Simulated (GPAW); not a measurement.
# Eigenchannels: K chain with an H atom on top of one atom

The transmission of a K chain with an H atom on top of one atom is taken apart here into eigenchannels, independent ways through the junction (PBE in GPAW, DZP basis). They are numbered by size at each energy, so that one number can stand for different waves at different energies. The atoms stand where they were built, without relaxation. Both spins are treated alike.

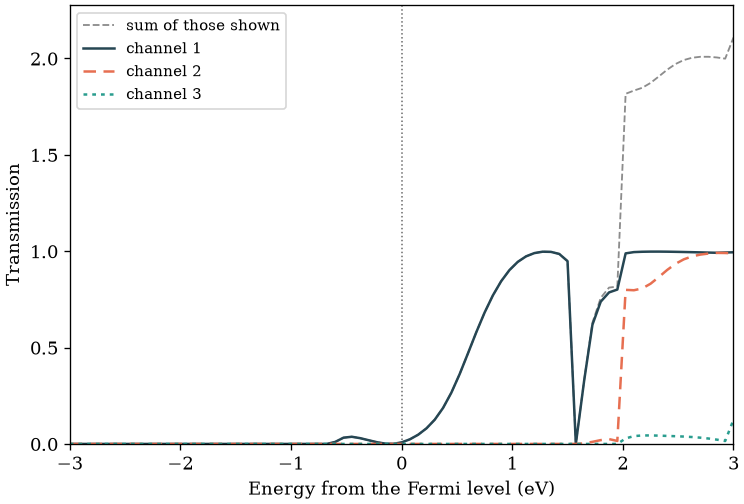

In this window channel 2 passes more than a tenth only from 2.02 eV on. The leads are straight, evenly spaced chains, which a free chain of such atoms needn't be.

Values given without a source come from calculations.

Measured cost: 92 s on 1 thread of Arm Neoverse V2, shared host (GPAW, transmission, PBE, LCAO, K11H, 12 atoms, k-mesh 1×1×2, basis dzp, transverse mesh 1×1).
